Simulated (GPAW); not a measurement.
# Core-hole calculation of the La L₃ edge in LaBi (Fm-3m), part 2 of 3

Aim: the near-edge shape at the La L₃ edge of LaBi (Fm-3m), and what the core hole does to it.

GPAW 26.7.0; X-ray absorption from dipole matrix elements to empty bands, plane-wave PAW LDA.

So far. Step 2 (The field without a hole): The mesh shows no gap, so the system is treated as a metal and the core electron is put at the Fermi level (neutral cell). Step 3 (Spectrum without a core hole, La atom 2): Main maxima below 30 eV (height): 2.8 eV (2.18) and 21.8 eV (0.86). At an L edge the dipole rule selects empty d (and weakly s) states on the absorber, and the strong line at the onset measures the empty part of its d band.

The database entry behind the starting cell differs from later determinations by our own check (about 0.2 % short), so it need not match the best structure at ambient conditions.

### 5. Spectrum with XCH, La atom 2

The holes are 6.6 Å apart. In GPAW the data set carries the hole's charge, so charge=0 means a charged cell and charge=-1 a neutral one. The excited electron is kept in the cell, where it fills the lowest empty states and screens the hole. After the field has converged, empty bands are computed with the density fixed and the dipole matrix elements are summed.

Input file xas.py:

```python
import numpy as np
from ase import Atoms
from ase.parallel import parprint, paropen
from gpaw import GPAW, PW, FermiDirac, Mixer, MixerDif, setup_paths
from gpaw.test import gen
setup_paths.insert(0, '.')
gen('La', name='fch2p', xcname='LDA', corehole=(2, 1, 1), write_xml=True)
from gpaw.mpi import world
world.barrier()

atoms = Atoms('Bi4La4',
    cell=[[0, 0, 6.565],
     [6.565, 0, 0],
     [0, 6.565, 0]],
    scaled_positions=[[0.5, 0.5, 0.5],
     [0.5, 0, 0],
     [0, 0, 0.5],
     [0, 0.5, 0],
     [0, 0, 0],
     [0, 0.5, 0.5],
     [0.5, 0.5, 0],
     [0.5, 0, 0.5]],
    pbc=True)
atoms.calc = calc = GPAW(legacy_gpaw=True, mode=PW(430, force_complex_dtype=True), xc='LDA', setups={4: 'fch2p'},
    kpts={'size': (4, 4, 4), 'gamma': True}, occupations=FermiDirac(0.1),
    charge=-1, mixer=Mixer(0.1, 5, 50), maxiter=150,
    convergence={'density': 0.0001, 'eigenstates': 1e-6}, txt='scf.txt')
energy = atoms.get_potential_energy() + calc.get_reference_energy()
ef = calc.get_fermi_level()
out = dict(energy=energy, fermi=ef, forces=atoms.get_forces().tolist())
parprint(f'all-electron energy {energy:.4f} eV, Fermi level {ef:.4f} eV')
ev = np.array([[calc.get_eigenvalues(k, s) for k in range(len(calc.get_ibz_k_points()))] for s in range(calc.get_number_of_spins())])
out['homo'], out['lumo'], out['counts'] = ev[ev < ef].max(), ev[ev > ef].min(), sorted(set((ev < ef).sum((0, 2)).tolist()))
out['filled'] = (ev[:, 0] < ef).sum(1).tolist()

from ase.units import Ha
from gpaw.xas import dipole_matrix_elements
nb = int(calc.get_number_of_electrons() / 2) + 191
top, nb = nb, nb + 8 + nb // 12
nscf = calc.fixed_density(kpts={'size': (4, 4, 4), 'gamma': True}, nbands=nb,
    convergence={'bands': top, 'eigenstates': 5e-3}, maxiter=60, txt='nscf.txt')
cell = atoms.cell.array
ops = [cell.T @ U.T @ np.linalg.inv(cell.T) for U in nscf.wfs.kd.symmetry.op_scc]
E = np.arange(-6, 34, 0.1)
fwhm = np.interp(E, [4, 25], [3.41, 3.5])
Y, X, zero, highest = 0, 0, 1e9, 1e9
for spin in range(nscf.get_number_of_spins()):
    wfs = nscf.wfs
    mine = wfs.bd.get_slice()  # this rank's bands
    A = dipole_matrix_elements(wfs.setups[4])
    eps = np.zeros((wfs.kd.nibzkpts, nb))
    d = np.zeros((3, A.shape[1], wfs.kd.nibzkpts, nb), complex)
    for kpt in wfs.kpt_u:
        if kpt.s == spin and 4 in kpt.P_ani:
            eps[kpt.k, mine] = kpt.eps_n * Ha
            d[:, :, kpt.k, mine] = (kpt.weight * wfs.nspins / 2) ** 0.5 * np.inner(A, kpt.P_ani[4])
    world.sum(eps)
    world.sum(d)
    T = np.einsum('amkn,bmkn->abkn', d, d.conj()).real
    T = sum(np.einsum('ai,ijkn,bj->abkn', R, T, R) for R in ops) / len(ops)
    empty = eps > ef
    zero, highest = min(zero, eps[empty].min()), min(highest, eps[:, top - 1].min())
    lines = [(eps, T, empty)] if spin == 0 else lines + [(eps, T, empty)]
for eps, T, empty in lines:
    f = np.einsum('aakn->akn', T).reshape(3, -1)
    x = eps.ravel() - zero
    w = np.interp(x, E, fwhm) / 2.35482
    g = np.exp(-0.5 * ((E[:, None] - x) / w) ** 2) / (w * (2 * np.pi) ** 0.5)
    Y = Y + (f * empty.ravel()) @ g.T
    X = X + (f * ~empty.ravel()) @ g.T
out.update(E=E.round(2).tolist(), xas=Y.tolist(), xes=X.tolist(), zero=zero, valid=highest - zero, nk=len(eps), nb=nb)
for i in range(0, len(E), 10):
    parprint(f'{E[i]:7.2f}', *(f'{v:10.3e}' for v in Y[:, i]))
import json
with paropen('out.json', 'w') as f:
    json.dump(out, f)
```

Run with:

```console
> OMP_NUM_THREADS=1 mpirun -n 4 gpaw python xas.py
```

Numbers of over 12 decimals in the logs are rounded to 6 here.

The program printed:

```text
Input parameters:
  charge: -1
  convergence: {density: 0.0001,
                eigenstates: 1e-06}
  kpts: {gamma: True,
         size: (4, 4, 4)}
  maxiter: 150
  mixer: {backend: pulay,
          beta: 0.1,
          method: separate,
          nmaxold: 5,
          weight: 50}
  mode: {ecut: 430.0,
         force_complex_dtype: True,
         name: pw}
  occupations: {fixmagmom: False,
                name: fermi-dirac,
                width: 0.1}
  setups: {4: fch2p}

Initialize ...

[... PAW data sets ...]

Reference energy: -3256191.277452  # eV

Spin-paired calculation

[... convergence settings ...]
Symmetries present (total): 48
  [... symmetry matrices ...]

64 k-points: 4 x 4 x 4 Monkhorst-Pack grid + [1/8,1/8,1/8]
10 k-points in the irreducible part of the Brillouin zone
       k-points in crystal coordinates                weights
   0:     0.00000000    0.00000000    0.00000000          1/64
   1:     0.25000000    0.00000000    0.00000000          6/64
   2:     0.25000000    0.25000000    0.00000000         12/64
   3:     0.25000000    0.25000000    0.25000000          8/64
   4:     0.50000000    0.00000000    0.00000000          3/64
   5:     0.50000000    0.25000000    0.00000000         12/64
   6:     0.50000000    0.25000000    0.25000000         12/64
   7:     0.50000000    0.50000000    0.00000000          3/64
   8:     0.50000000    0.50000000    0.25000000          6/64
   9:     0.50000000    0.50000000    0.50000000          1/64

Wave functions: Plane wave expansion
  Cutoff energy: 430.000 eV
  Number of coefficients (min, max): 5702, 5832
  Pulay-stress correction: 0.000000 eV/Ang^3 (de/decut=0.000000)
  Using FFTW library
  Wavefunction extrapolation:
    Improved wavefunction reuse through dual PAW basis

Occupation numbers: Fermi-Dirac:
  width: 0.1000  # eV

Eigensolver
   Davidson(niter=2)

Densities:
  Coarse grid: 32*32*32 grid
  Fine grid: 64*64*64 grid
  Total Charge: 0.000000

Density mixing:
  Method: separate
  Backend: pulay
  Linear mixing parameter: 0.1
  old densities: 5
  Width of damping distribution: 1.1
  Damping of long wavelength oscillations: 50

[... Hamiltonian set-up ...]
Number of atoms: 8
Number of atomic orbitals: 106
Number of bands in calculation: 67
Number of valence electrons: 105
Bands to converge: occupied

... initialized

Initializing position-dependent things.

Density initialized from atomic densities
Creating initial wave functions:
  67 bands from LCAO basis set

         La      Bi
       Bi      La

         Bi      La
       La      Bi

Atomic positions and initial magnetic moments

Positions:
   0 Bi     3.282500    3.282500    3.282500    ( 0.0000,  0.0000,  0.0000)
   1 Bi     0.000000    0.000000    3.282500    ( 0.0000,  0.0000,  0.0000)
   2 Bi     0.000000    3.282500    0.000000    ( 0.0000,  0.0000,  0.0000)
   3 Bi     3.282500    0.000000    0.000000    ( 0.0000,  0.0000,  0.0000)
   4 La     0.000000    0.000000    0.000000    ( 0.0000,  0.0000,  0.0000)
   5 La     3.282500    3.282500    0.000000    ( 0.0000,  0.0000,  0.0000)
   6 La     3.282500    0.000000    3.282500    ( 0.0000,  0.0000,  0.0000)
   7 La     0.000000    3.282500    3.282500    ( 0.0000,  0.0000,  0.0000)

Unit cell:
           periodic     x           y           z      points  spacing
  1. axis:    yes    0.000000    0.000000    6.565000    32     0.2052
  2. axis:    yes    6.565000    0.000000    0.000000    32     0.2052
  3. axis:    yes    0.000000    6.565000    0.000000    32     0.2052

  Lengths:   6.565000   6.565000   6.565000
  Angles:   90.000000  90.000000  90.000000

Effective grid spacing dv^(1/3) = 0.2052

iter:   1   -64.092793
iter:   2   -62.034717   -0.51  -1.17
iter:   3   -61.505388   -1.10  -1.31
iter:   4   -61.139075   -0.60  -1.41
iter:   5   -61.236084   -0.98  -1.83
iter:   6   -61.216830   -1.50  -1.91
iter:   7   -61.174627   -1.82  -2.13
iter:   8   -61.250615   -1.71  -2.57
iter:   9   -61.198885   -2.13  -2.19
iter:  10   -61.176568   -1.84  -2.38
iter:  11   -61.176288c  -2.41  -2.65
iter:  12   -61.175493c  -2.93  -2.74
iter:  13   -61.175406c  -3.26  -3.10
iter:  14   -61.175425c  -3.40  -3.23
iter:  15   -61.175468c  -3.68  -3.51
iter:  16   -61.175473c  -3.89  -3.62
iter:  17   -61.175564c  -4.02  -3.77
iter:  18   -61.175559c  -4.23  -3.93
iter:  19   -61.175600c  -4.37  -4.17c
iter:  20   -61.175586c  -4.49  -4.06c
iter:  21   -61.175581c  -4.64  -4.27c
iter:  22   -61.175585c  -4.79  -4.61c
iter:  23   -61.175592c  -4.91  -4.63c
iter:  24   -61.175594c  -5.07  -4.86c
iter:  25   -61.175598c  -5.20  -4.86c
[...]
iter:  29   -61.175604c  -5.72  -4.95c
iter:  30   -61.175603c  -5.85  -5.01c
iter:  31   -61.175599c  -5.97  -4.93c
iter:  32   -61.175602c  -6.15c -4.94c

Converged after 32 iterations.

Dipole moment: (-0.000000, 0.000000, -0.000000) |e|*Ang

Energy contributions relative to reference atoms: (reference = -3256191.277452)

Kinetic:        +89.416497
Potential:      -79.202474
External:        +0.000000
XC:             -63.838919
Entropy (-ST):   -0.152349
Local:           -7.474530
SIC:             +0.000000
--------------------------
Free energy:    -61.251776
Extrapolated:   -61.175602

Showing only first 2 kpts
 Kpt  Band  Eigenvalues  Occupancy
  0    50      7.29999    1.99908
  0    51      7.29999    1.99908
  0    52      7.89185    1.70833
  0    53      7.89185    1.70833

  1    50      7.20380    1.99965
  1    51      7.46409    1.99527
  1    52      7.46409    1.99527
[...]
Fermi level: 8.06861

No gap
No difference between direct/indirect transitions

Forces in eV/Ang:
  0 Bi   -0.00000    0.00000   -0.00000
  1 Bi    0.00000    0.00000   -0.00000
  2 Bi    0.00000   -0.00000   -0.00000
  3 Bi   -0.00000    0.00000    0.00000
  4 La    0.00000    0.00000    0.00000
  5 La   -0.00000   -0.00000   -0.00000
  6 La    0.00000   -0.00000    0.00000
  7 La   -0.00000    0.00000   -0.00000
Scalar-relativistic atomic LDA calculation for La (Lanthanum, Z=57)
Core hole in 2p state (2p occupation: 5.0)
900 radial gridpoints.
|------------------------------------------------|
|------------------------------------------------|
[... the atom generator's iteration count ...]

Energy contributions:
-------------------------
Kinetic:    +8748.843728
XC:          -189.860018
Potential: -16835.740279
-------------------------
Total:      -8276.756569

state      eigenvalue         ekin         rmax
-----------------------------------------------
1s^2.0 : -1430.090870  1825.605778        0.016
2s^2.0 :  -232.008666   390.335700        0.091
2p^5.0 :  -209.409631   363.783793        0.073
3s^2.0 :   -50.721134   118.184554        0.258
3p^6.0 :   -43.365988   109.424064        0.252
3d^10.0:   -32.759071   101.569137        0.205
4s^2.0 :   -10.742130    36.575866        0.598
4p^6.0 :    -8.291415    32.203369        0.622
4d^10.0:    -4.700273    25.923148        0.649
5s^2.0 :    -1.901609     8.690369        1.359
5p^6.0 :    -1.249815     6.677963        1.511
5d^1.0 :    -0.432767     3.325229        1.975
6s^2.0 :    -0.367734     1.529888        3.343
-----------------------------------------------
(units: Bohr and Hartree)

Generating PAW setup
Kinetic energy of the core from tauc = 9023.334183446228
Cutoffs:
rc(s)=2.300
rc(p)=2.000
rc(d)=1.900
rc(vbar)=1.710
rc(comp)=1.900
rc(nct)=2.300

Kinetic energy of the core states: 8685.010208
Charge: 1.0
Core electrons: 45.0
Valence electrons: 11.0
Pseudo-core charge: 0.181409
Shape function alpha=2.770
Pseudo-electron charge 12.637474
state    eigenvalue         norm
--------------------------------
5s(2) :    -1.901609     1.384701
6s(2) :    -0.367734     1.058792
5p(6) :    -1.249815     1.095522
*p    :    -0.249815
5d(1) :    -0.432767     0.995948
*d    :     0.567233
--------------------------------

Diagonalizing with gridspacing h=0.050

state   all-electron     PAW
-------------------------------
5s:      -1.901609    -1.902574
5p:      -1.249815    -1.250864
5d:      -0.432767    -0.433289
*f:                   -0.052522
-------------------------------
all-electron energy -3256252.4531 eV, Fermi level 8.0686 eV
[...]
31.00  1.154e-06  1.154e-06  1.154e-06
  32.00  1.180e-06  1.180e-06  1.180e-06
  33.00  1.244e-06  1.244e-06  1.244e-06
```

Run time: 94 s. Hardware: 4 MPI ranks of Intel Xeon Platinum 8488C (Sapphire Rapids), shared host; peak memory 0.42 GiB; 6.2 min of CPU time.

The La L₃ spectrum, La atom 2, excited-electron core hole (neutral cell) (energy from the lowest empty level; intensity scaled to a mean of 1 over the first 20 eV):

```csv
E (eV),intensity
-2.0,0.38
-0.5,1.52
1.0,2.59
2.5,2.23
4.0,1.26
5.5,0.73
7.0,0.68
8.5,0.69
10.0,0.69
11.5,0.77
13.0,0.77
14.5,0.66
16.0,0.63
17.5,0.63
19.0,0.64
20.5,0.72
22.0,0.85
23.5,0.90
25.0,0.78
26.5,0.62
28.0,0.56
29.5,0.57
31.0,0.57
```

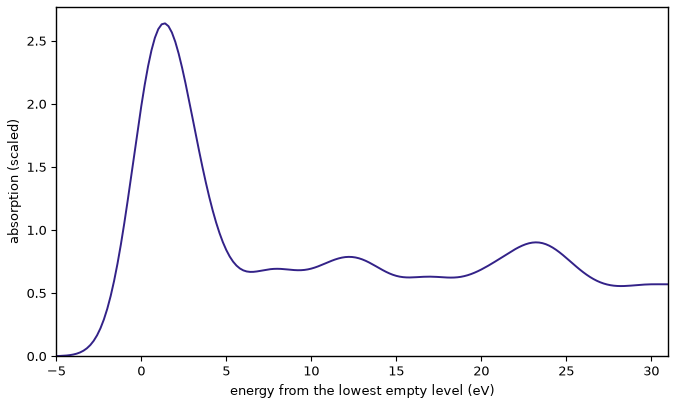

The La L₃ edge, La atom 2, excited-electron core hole (neutral cell): main maxima at 1.4, 12.2 and 23.2 eV.

Main maxima below 30 eV (height): 1.4 eV (2.64), 12.2 eV (0.79) and 23.2 eV (0.90). 

### 6. Spectrum with FCH, La atom 2

The holes are 6.6 Å apart. In GPAW the data set carries the hole's charge, so charge=0 means a charged cell and charge=-1 a neutral one. The excited electron is left out and a uniform background balances the charge. After the field has converged, empty bands are computed with the density fixed and the dipole matrix elements are summed.

Changed against the first core-hole run: core hole to FCH.

xas.py, as its differences from that of step 5:

```diff
@@ -25,3 +25,3 @@
     kpts={'size': (4, 4, 4), 'gamma': True}, occupations=FermiDirac(0.1),
-    charge=-1, mixer=Mixer(0.1, 5, 50), maxiter=150,
+    charge=0, mixer=Mixer(0.1, 5, 50), maxiter=150,
     convergence={'density': 0.0001, 'eigenstates': 1e-6}, txt='scf.txt')
```

The program printed:

```text
Input parameters:
  convergence: {density: 0.0001,
                eigenstates: 1e-06}
  kpts: {gamma: True,
         size: (4, 4, 4)}
  maxiter: 150
  mixer: {backend: pulay,
          beta: 0.1,
          method: separate,
          nmaxold: 5,
          weight: 50}
  mode: {ecut: 430.0,
         force_complex_dtype: True,
         name: pw}
  occupations: {fixmagmom: False,
                name: fermi-dirac,
[...]
*d    :     0.567233
--------------------------------

Diagonalizing with gridspacing h=0.050

state   all-electron     PAW
-------------------------------
5s:      -1.901609    -1.902574
5p:      -1.249815    -1.250864
5d:      -0.432767    -0.433289
*f:                   -0.052522
-------------------------------
all-electron energy -3256260.3454 eV, Fermi level 7.4991 eV
[...]
32.00  1.168e-06  1.168e-06  1.168e-06
  33.00  1.226e-06  1.226e-06  1.226e-06
[key lines of the parts left out:]
Converged after 27 iterations.
Dipole moment: (-0.000000, -0.000000, -0.000000) |e|*Ang
Free energy:    -69.100589
Fermi level: 7.49908
```

Wall time 88 s (4 MPI ranks); peak memory 0.41 GiB; 5.8 min of CPU time.

```csv
E (eV),first run,this run
-2.0,0.38,0.30
-1.0,1.05,0.90
0.0,1.98,1.82
1.0,2.59,2.53
2.0,2.49,2.55
3.0,1.90,2.00
4.0,1.26,1.35
5.0,0.84,0.88
6.0,0.68,0.67
7.0,0.68,0.65
8.0,0.69,0.68
9.0,0.68,0.67
10.0,0.69,0.68
11.0,0.75,0.72
12.0,0.79,0.77
13.0,0.77,0.77
14.0,0.70,0.71
15.0,0.64,0.64
16.0,0.63,0.62
17.0,0.63,0.62
18.0,0.62,0.62
19.0,0.64,0.62
20.0,0.69,0.67
21.0,0.77,0.74
22.0,0.85,0.82
23.0,0.90,0.88
24.0,0.88,0.88
25.0,0.78,0.80
26.0,0.67,0.68
27.0,0.59,0.59
28.0,0.56,0.55
29.0,0.56,0.55
30.0,0.57,0.56
31.0,0.57,0.56
```

The scaled spectrum changes by 5 % r.m.s. The highest intensity below 24 eV goes from 1.4 eV (2.64) to 1.6 eV (2.63).

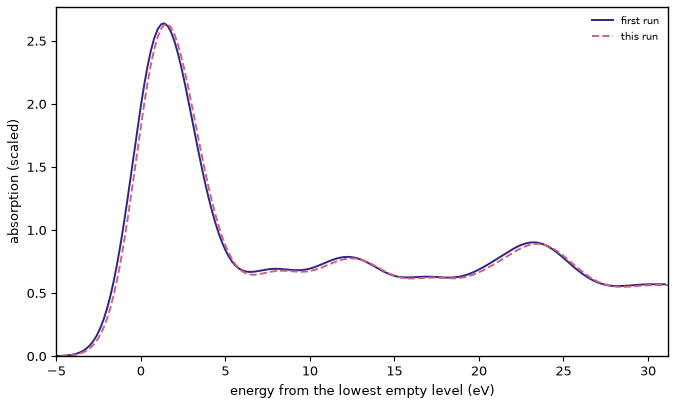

The effect of the change (core hole to FCH).

The photon energy of the zero moves by +0.01 eV.

(Part 2 of 3 ends here.)

[Banner, clock and machine lines of the logs are left out without a mark of their own.]

[Logs are printed without paths, hosts, clocks, repeated set-up lines and the standing remarks that a program may print on its own settings, such as how far it seeks lower states.]

[Hosts, paths, dates, database ids (printed as entryN), source tags and the programs' standing remarks are cut or masked in the printed files.]

[Lists of maxima count a maximum above −3 eV only where it reaches 4 % of the highest in the window and stands out from its surroundings by 2 % of it (1.5 % where it reaches 55 %); shoulders and weaker maxima are passed over, and of the rest the first, up to two pre-edge ones and the few strongest are named.]
